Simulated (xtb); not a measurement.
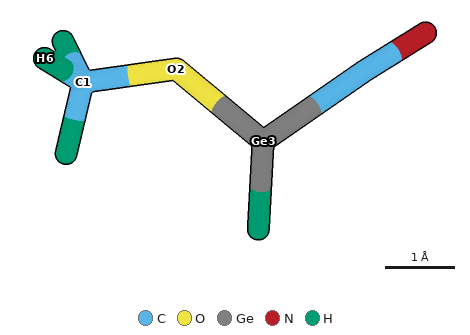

The input geometry (stick view, seen on its broad side; atoms are numbered from 1 in the order of the input). Sticks mark near contacts. Bond lengths as drawn: C–Ge 1.98 Å, C–H 1.09 Å, C–N 1.14 Å, C–O 1.40 Å, Ge–H 1.62 Å and Ge–O 1.78 Å.

Molecular dynamics of C$_{2}$H$_{4}$GeNO (charge +1)

The run: molecular dynamics of C$_{2}$H$_{4}$GeNO, charge +1. Method and program: GFN1-xTB, ALPB solvent ethylacetate (xtb 6.7.1).

The geometry was optimised with GFN2-xTB.

**What the program printed**
```
* xtb version 6.7.1
   ID    Z sym.   atoms
    1    6 C      1, 4
    2    8 O      2
    3   32 Ge     3
    4    7 N      5
    5    1 H      6-9

           -------------------------------------------------
          |                Calculation Setup                |
           -------------------------------------------------

          program call               : xtb mol.sdf --input input.inp --gfn 1 --alpb ethylacetate --md
          coordinate file            : mol.sdf
          omp threads                :                     1

########################################################################
[WARNING] Please study the warnings concerning your input carefully
-1- prog_main: Charge in sdf/mol input was overwritten
########################################################################

           -------------------------------------------------
          |                 G F N 1 - x T B                 |
           -------------------------------------------------

      * Hamiltonian:
        H0-scaling (s, p, d)           1.850000    2.250000    2.000000
        zeta-weighting                 0.000000
      * Dispersion:
        s8                             2.400000
        a1                             0.630000
        a2                             5.000000
        s9                             0.000000
      * Repulsion:
        kExp                           1.500000
        rExp                           1.000000
      * Coulomb:
        alpha                          2.000000
        third order                    atomic
        anisotropic                    false
      * Halogen bond correction:
        rad-scale                      1.300000
        damping                        0.440000

      * Solvation model:               ALPB
        Solvent                        ethylacetate
        Parameter file                 internal GFN1-xTB/ALPB
        Dielectric constant                6.0200E+00
        Reference state                gsolv [1 M gas/solution]
        Free energy shift                  4.8346E-03 Eh       3.0338E+00 kcal/mol
        Temperature                        4.0000E+02 K
        Density                            8.8300E-01 kg/L
        Solvent mass                       7.2106E+01 g/mol
        Interaction kernel             P16
        Born radius scaling (c1)           1.6341E+00
        Born radii integrator          GBOBC
        Born offset                        0.0000E+00 a0       0.0000E+00 AA
        H-bond correction              true
        Ion screening                  false
        Surface tension                    1.0000E-05 Eh       1.5569E+01 dyn/cm
        Grid points                               230 per atom

          ...................................................
          :                      SETUP                      :
          :.................................................:
          :  # basis functions                  34          :
          :  # atomic orbitals                  33          :
          :  # shells                           19          :
          :  # electrons                        26          :
          :  # halogen bonds                     0          :
          :  max. iterations                   250          :
          :  Hamiltonian                  GFN1-xTB          :
          :  restarted?                      false          :
          :  GBSA solvation                   true          :
          :  PC potential                    false          :
          :  electronic temp.          300.0000000     K    :
          :  accuracy                    1.0000000          :
          :  -> integral cutoff          0.2500000E+02      :
          :  -> integral neglect         0.1000000E-07      :
          :  -> SCF convergence          0.1000000E-05 Eh   :
          :  -> wf. convergence          0.2000000E-04 e    :
          :  Broyden damping             0.4000000          :
          :  net charge                          1          :
          :  unpaired electrons                  0          :
          ...................................................

 iter      E             dE          RMSdq      gap      omega  full diag
   1    -15.5439028 -0.155439E+02  0.704E+00    1.71       0.0  T
   2    -15.5732341 -0.293313E-01  0.405E+00    1.83       1.0  T
   3    -15.2568627  0.316371E+00  0.328E+00    0.98       1.0  T
   4    -15.5113341 -0.254471E+00  0.183E+00    2.13       1.0  T
   5    -15.5957738 -0.844397E-01  0.327E-01    1.70       1.0  T
   6    -15.5970008 -0.122702E-02  0.156E-01    1.65       1.0  T
   7    -15.5973319 -0.331162E-03  0.782E-02    1.64       1.0  T
   8    -15.5973551 -0.231432E-04  0.410E-02    1.63       1.0  T
   9    -15.5973800 -0.248597E-04  0.577E-03    1.63       5.8  T
  10    -15.5973803 -0.376708E-06  0.226E-03    1.63      14.8  T
  11    -15.5973805 -0.125958E-06  0.300E-04    1.63     111.2  T
  12    -15.5973805 -0.928855E-09  0.710E-05    1.63     469.6  T
  13    -15.5973805 -0.891252E-10  0.234E-05    1.63    1423.0  T

   *** convergence criteria satisfied after 13 iterations ***

         #    Occupation            Energy/Eh            Energy/eV
      -------------------------------------------------------------
         1        2.0000           -0.8565423             -23.3077
       ...           ...                  ...                  ...
         7        2.0000           -0.6333865             -17.2353
         8        2.0000           -0.6096552             -16.5896
         9        2.0000           -0.5891453             -16.0315
        10        2.0000           -0.5858685             -15.9423
        11        2.0000           -0.5484984             -14.9254
        12        2.0000           -0.5408748             -14.7180
        13        2.0000           -0.5345185             -14.5450 (HOMO)
        14                         -0.4747976             -12.9199 (LUMO)
        15                         -0.3501644              -9.5285
        16                         -0.3395819              -9.2405
        17                         -0.3192363              -8.6869
        18                         -0.2819472              -7.6722
       ...                                ...                  ...
        33                          1.0947093              29.7886
      -------------------------------------------------------------
                  HL-Gap            0.0597210 Eh            1.6251 eV
             Fermi-level           -0.5046581 Eh          -13.7324 eV

 SCC (total)                   0 d,  0 h,  0 min,  0.005 sec
 SCC setup                      ...        0 min,  0.000 sec (  3.348%)
 Dispersion                     ...        0 min,  0.000 sec (  0.489%)
 classical contributions        ...        0 min,  0.000 sec (  0.210%)
 integral evaluation            ...        0 min,  0.001 sec ( 21.591%)
 iterations                     ...        0 min,  0.002 sec ( 36.620%)
 molecular gradient             ...        0 min,  0.002 sec ( 36.369%)
 printout                       ...        0 min,  0.000 sec (  1.209%)

         :::::::::::::::::::::::::::::::::::::::::::::::::::::
         ::                     SUMMARY                     ::
         :::::::::::::::::::::::::::::::::::::::::::::::::::::
         :: total energy             -15.429117496333 Eh    ::
         :: total w/o Gsasa/hb       -15.422667405869 Eh    ::
         :: gradient norm              0.083935378849 Eh/a0 ::
         :: HOMO-LUMO gap              1.625089950008 eV    ::
         ::.................................................::
         :: SCC energy               -15.597380454679 Eh    ::
         :: -> electrostatic           0.151435274772 Eh    ::
         :: -> Gsolv                  -0.075830888961 Eh    ::
         ::    -> Gelec               -0.069380798497 Eh    ::
         ::    -> Gsasa               -0.010617835360 Eh    ::
         ::    -> Ghb                 -0.000666881216 Eh    ::
         ::    -> Gshift               0.004834626112 Eh    ::
         :: repulsion energy           0.170951890838 Eh    ::
         :: dispersion energy         -0.002688932492 Eh    ::
         :: halogen bond corr.         0.000000000000 Eh    ::
         :: add. restraining           0.000000000000 Eh    ::
         :: total charge               1.000000000000 e     ::
         :::::::::::::::::::::::::::::::::::::::::::::::::::::

           -------------------------------------------------
          |                Property Printout                |
           -------------------------------------------------

    * Orbital Energies and Occupations

         #    Occupation            Energy/Eh            Energy/eV
      -------------------------------------------------------------
         1        2.0000           -0.8565423             -23.3077
         2        2.0000           -0.8316793             -22.6311
         3        2.0000           -0.7614800             -20.7209
         4        2.0000           -0.6991663             -19.0253
         5        2.0000           -0.6543090             -17.8047
         6        2.0000           -0.6497756             -17.6813
         7        2.0000           -0.6333865             -17.2353
         8        2.0000           -0.6096552             -16.5896
         9        2.0000           -0.5891453             -16.0315
        10        2.0000           -0.5858685             -15.9423
        11        2.0000           -0.5484984             -14.9254
        12        2.0000           -0.5408748             -14.7180
        13        2.0000           -0.5345185             -14.5450 (HOMO)
        14                         -0.4747976             -12.9199 (LUMO)
        15                         -0.3501644              -9.5285
        16                         -0.3395819              -9.2405
        17                         -0.3192363              -8.6869
        18                         -0.2819472              -7.6722
        19                         -0.2765409              -7.5251
        20                         -0.2428966              -6.6096
        21                         -0.2117645              -5.7624
        22                         -0.1655928              -4.5060
        23                         -0.1454300              -3.9574
        24                         -0.0948043              -2.5798
       ...                                ...                  ...
        33                          1.0947093              29.7886
      -------------------------------------------------------------
                  HL-Gap            0.0597210 Eh            1.6251 eV
             Fermi-level           -0.5046581 Eh          -13.7324 eV

  Mulliken/CM5 charges         n(s)   n(p)   n(d)
     1C     0.18707  0.06867   0.982  2.831  0.000
     2O    -0.40986 -0.49803   1.708  4.701  0.000
     3Ge    0.71418  0.68418   1.522  1.318  0.446
     4C     0.22948  0.36123   1.157  2.613  0.000
     5N    -0.13493 -0.25927   1.657  3.478  0.000
     6H     0.09091  0.14990   0.909  0.000  0.000
     7H     0.11008  0.16999   0.890  0.000  0.000
     8H     0.06709  0.12632   0.933  0.000  0.000
     9H     0.14599  0.19701   0.854  0.000  0.000

Wiberg/Mayer (AO) data.
largest (>0.10) Wiberg bond orders for each atom

 ---------------------------------------------------------------------------
     #   Z sym  total        # sym  WBO       # sym  WBO       # sym  WBO
 ---------------------------------------------------------------------------
     1   6 C    3.885 --     8 H    0.958     6 H    0.933     2 O    0.930
                             7 H    0.908     3 Ge   0.126
     2   8 O    2.329 --     3 Ge   1.230     1 C    0.930
     3  32 Ge   3.380 --     2 O    1.230     4 C    0.896     9 H    0.765
                             5 N    0.238     1 C    0.126
     4   6 C    3.892 --     5 N    2.836     3 Ge   0.896
     5   7 N    3.132 --     4 C    2.836     3 Ge   0.238
     6   1 H    0.996 --     1 C    0.933
     7   1 H    0.994 --     1 C    0.908
     8   1 H    0.998 --     1 C    0.958
     9   1 H    0.979 --     3 Ge   0.765
 ---------------------------------------------------------------------------

Topologies differ in bond orders
Writing corrected topology to xtbtopo.sdf

 dipole moment from electron density (au)
     X       Y       Z
  -1.5458  -0.9466   2.0864  total (Debye):    7.025

           -------------------------------------------------
          | TOTAL ENERGY              -15.429117496333 Eh   |
          | GRADIENT NORM               0.083935378849 Eh/α |
          | HOMO-LUMO GAP               1.625089950008 eV   |
           -------------------------------------------------
           -------------------------------------------------
          |               Molecular Dynamics                |
           -------------------------------------------------
 trajectories on xtb.trj or xtb.trj.<n>

 MD time /ps        :    1.00
 dt /fs             :    1.00
 SCC accuracy       :    0.50
 temperature /K     :  400.00
 max steps          :  1000
 block length (av.) :  5000
 dumpstep(trj) /fs  :  100.00   100
 dumpstep(coords)/fs: 1000.00  1000
 H atoms mass (amu) :     1
 # deg. of freedom  :    27
 SHAKE off
         time (ps)    <Epot>      Ekin   <T>   T     Etot       error
      0    0.00      0.00000   0.0798    0.    0.   -15.34931   -0.0000
    200    0.20    -15.33354   0.0557 1317. 1302.   -15.35286   -0.0007
    400    0.40    -15.37056   0.0757 1291. 1771.   -15.34929   -0.0044
    600    0.60    -15.38303   0.0529 1284. 1238.   -15.35542    0.0017
    800    0.80    -15.38978   0.0542 1293. 1268.   -15.35685    0.0032
 average properties
 Epot               :  -15.394014963593378
 Epot (accurate SCC):  -15.409412542281204
 Ekin               :   5.5683838443055390E-002
 Etot               :  -15.338331125150322
 T                  :   1302.4875584537629
 normal exit of md()

------------------------------------------------------------------------
------------------------------------------------------------------------
 total:
 *  cpu-time:     0 d,  0 h,  0 min,  3.614 sec
 * ratio c/w:     0.999 speedup
 SCF:
 *  cpu-time:     0 d,  0 h,  0 min,  0.005 sec
 * ratio c/w:     1.000 speedup
 MD:
 *  cpu-time:     0 d,  0 h,  0 min,  3.606 sec
 * ratio c/w:     0.999 speedup
```

**Standard error**
```
normal termination of xtb
```

**Trajectory as extended XYZ (Å, eV, eV/Å), 10 frames, from step=0 to step=9**
```
9
Properties=species:S:1:pos:R:3 step=0 time_fs=0.0 energy=-419.84768
C    -0.9958    1.1939   -0.5053
O     0.0950    0.5042    0.0353
Ge    0.1997   -0.9061    1.1201
C     2.0729   -1.3364    0.6241
N     3.1556   -1.6253    0.3939
H    -1.2696    2.0373    0.1353
H    -0.6871    1.5846   -1.4784
H    -1.8675    0.5491   -0.6444
H    -0.6146   -2.0476    0.3024
9
Properties=species:S:1:pos:R:3 step=1 time_fs=100.0 energy=-419.94905
C    -0.9678    1.4078   -0.3335
O    -0.2317    0.1464   -0.1566
Ge    0.2156   -0.8489    1.0698
C     2.1843   -1.3979    0.5440
N     3.3010   -1.7437    0.6472
H    -1.3676    1.9136    0.6012
H    -0.3510    2.1568   -0.7971
H    -1.8156    1.0900   -0.9901
H    -0.4211   -1.9412    2.0967
9
Properties=species:S:1:pos:R:3 step=2 time_fs=200.0 energy=-419.28724
C    -1.2538    1.0345   -0.2678
O    -0.0719    0.1517   -0.4040
Ge    0.3401   -0.7628    1.0967
C     1.9351   -1.3984    0.5738
N     2.9595   -1.9497    0.6318
H    -2.0671    0.8591    0.6458
H    -0.7994    2.0773    0.2488
H    -1.7763    1.2908   -1.1523
H     0.3049    0.0323    2.2400
9
Properties=species:S:1:pos:R:3 step=3 time_fs=300.0 energy=-418.96279
C    -1.1326    0.5578   -0.6442
O    -0.1667    0.7491    0.4158
Ge    0.3457   -0.7249    1.0455
C     1.9768   -1.5024    0.6185
N     2.9159   -2.1136    0.4161
H    -2.1860    0.0229   -0.3627
H    -1.8118    1.6651   -0.9038
H    -0.7296    0.1833   -1.5322
H     0.1530   -0.6546    2.3951
9
Properties=species:S:1:pos:R:3 step=4 time_fs=400.0 energy=-419.73589
C    -0.7990    0.8893   -1.0004
O    -0.3530    0.4519    0.2980
Ge    0.3002   -0.7817    1.2485
C     1.9897   -1.6182    0.5794
N     2.9323   -1.7768   -0.0689
H    -1.8397    0.8998   -1.1839
H    -0.5333    1.9309   -1.5570
H    -0.4510    0.1683   -1.7338
H     0.1431   -0.2114    2.7512
9
Properties=species:S:1:pos:R:3 step=5 time_fs=500.0 energy=-419.23904
C    -0.2902    0.9119   -0.5754
O    -0.9015   -0.2834   -0.0191
Ge    0.3037   -0.6164    1.3092
C     1.9736   -1.5167    0.2831
N     2.9057   -1.9882   -0.2707
H    -0.9092    1.6854   -0.5775
H     0.6070    1.1515   -0.0737
H    -0.0633    0.9343   -1.6788
H     0.6558    0.2435    2.5508
9
Properties=species:S:1:pos:R:3 step=6 time_fs=600.0 energy=-419.28207
C    -1.0024    1.0931   -0.9997
O    -0.4341    0.4380    0.3052
Ge    0.3370   -0.7392    1.2831
C     2.0240   -1.6292    0.3180
N     3.0477   -2.1239   -0.0339
H    -2.0057    1.1513   -0.8424
H    -0.3866    1.9985   -1.1485
H    -0.7321    0.8070   -2.0630
H    -0.5192   -1.4828    2.3409
9
Properties=species:S:1:pos:R:3 step=7 time_fs=700.0 energy=-419.44051
C    -1.0467    1.0292   -0.8851
O    -0.5011    0.3622    0.3444
Ge    0.4167   -0.7061    1.1911
C     2.0436   -1.5086    0.6029
N     2.7590   -2.2473    0.0362
H    -1.9042    0.4889   -0.8511
H    -1.1833    2.0986   -0.8308
H    -0.3879    1.3166   -1.7138
H    -0.5420   -1.5759    1.9583
9
Properties=species:S:1:pos:R:3 step=8 time_fs=800.0 energy=-419.35568
C    -0.7284    1.1345   -0.3488
O    -0.5968   -0.3162   -0.1728
Ge    0.4281   -0.6316    1.1822
C     1.7851   -1.7917    0.7114
N     2.6121   -1.9511   -0.0476
H    -1.2108    1.4778   -1.2282
H    -1.2171    1.9383    0.3044
H     0.1892    1.6969   -0.1657
H     0.2601    0.6430    1.9998
9
Properties=species:S:1:pos:R:3 step=9 time_fs=900.0 energy=-418.98391
C    -1.2133    0.9512   -0.3087
O     0.1226    0.6971    0.2003
Ge    0.3824   -0.7569    1.0542
C     1.6596   -1.8339    0.1971
N     2.7146   -2.0959    0.6043
H    -1.6940    0.1089   -0.8167
H    -1.9861    1.5548    0.2885
H    -1.2970    1.6883   -1.1149
H     0.7023    0.0262    2.4479
```

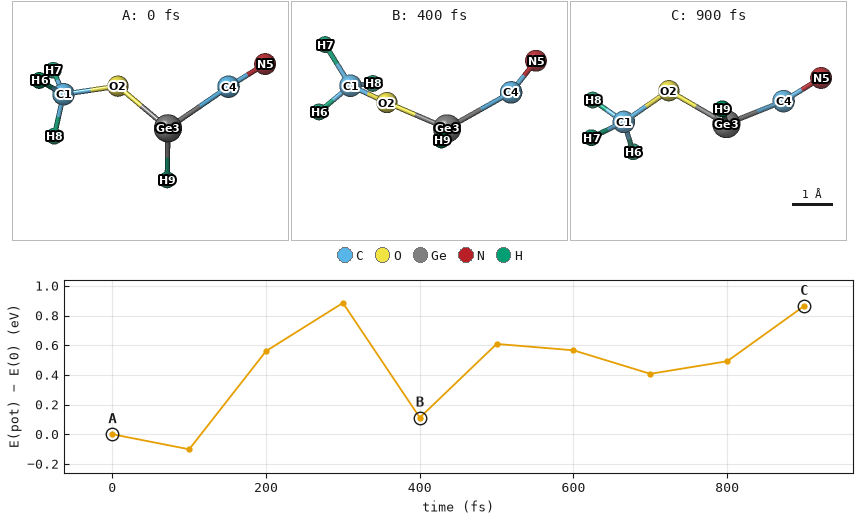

Frames of the molecular dynamics (ball-and-stick, seen on its broad side) above the curves, on which the letters mark them. The trajectory kept here has 10 frames over 900 fs. The potential energy ends 0.864 eV above its first value. After an unweighted best fit of the last frame on the first, the root-mean-square displacement is 1.14 Å.

This output came from the following input.

**Input file (mol.sdf)**
```

     RDKit          3D

  9  8  0  0  0  0  0  0  0  0999 V2000
   -0.9958    1.1939   -0.5053 C   0  0  0  0  0  0  0  0  0  0  0  0
    0.0950    0.5042    0.0353 O   0  0  0  0  0  0  0  0  0  0  0  0
    0.1997   -0.9061    1.1201 Ge  0  0  0  0  0  4  0  0  0  0  0  0
    2.0729   -1.3364    0.6241 C   0  0  0  0  0  0  0  0  0  0  0  0
    3.1556   -1.6253    0.3939 N   0  0  0  0  0  0  0  0  0  0  0  0
   -1.2696    2.0373    0.1353 H   0  0  0  0  0  0  0  0  0  0  0  0
   -0.6871    1.5846   -1.4784 H   0  0  0  0  0  0  0  0  0  0  0  0
   -1.8675    0.5491   -0.6444 H   0  0  0  0  0  0  0  0  0  0  0  0
   -0.6146   -2.0476    0.3024 H   0  0  0  0  0  0  0  0  0  0  0  0
  2  1  1  0
  3  2  2  0
  4  3  1  0
  5  4  3  0
  6  1  1  0
  7  1  1  0
  8  1  1  0
  9  3  1  0
M  CHG  1   2   1
M  END
$$$$
```

**File input.inp**
```
$chrg 1
$spin 0
$md
   temp=400
   time=1
   step=1
   dump=100
   hmass=1
   shake=0
   nvt=false
   sccacc=0.5
$scc
   guess=goedecker
$end
```

Command:
```bash
xtb mol.sdf --input input.inp --gfn 1 --alpb ethylacetate --md > run.log
```

**Summary**

- outcome: finished
- trajectory: 10 frames kept, 900 fs
- electrons treated: 26
- potential energy (first step): −15.429117 hartree
- dispersion energy (first step): −0.002689 hartree
- solvation energy (first step): −0.075831 hartree
- basis functions (first step): 34
- hardware: 1 thread of AMD EPYC (Zen 5), 16 GiB of memory available, shared host
- wall time: 3.7 s
- peak memory: 0.07 GiB

Notes on the run: -1- prog_main: Charge in sdf/mol input was overwritten.
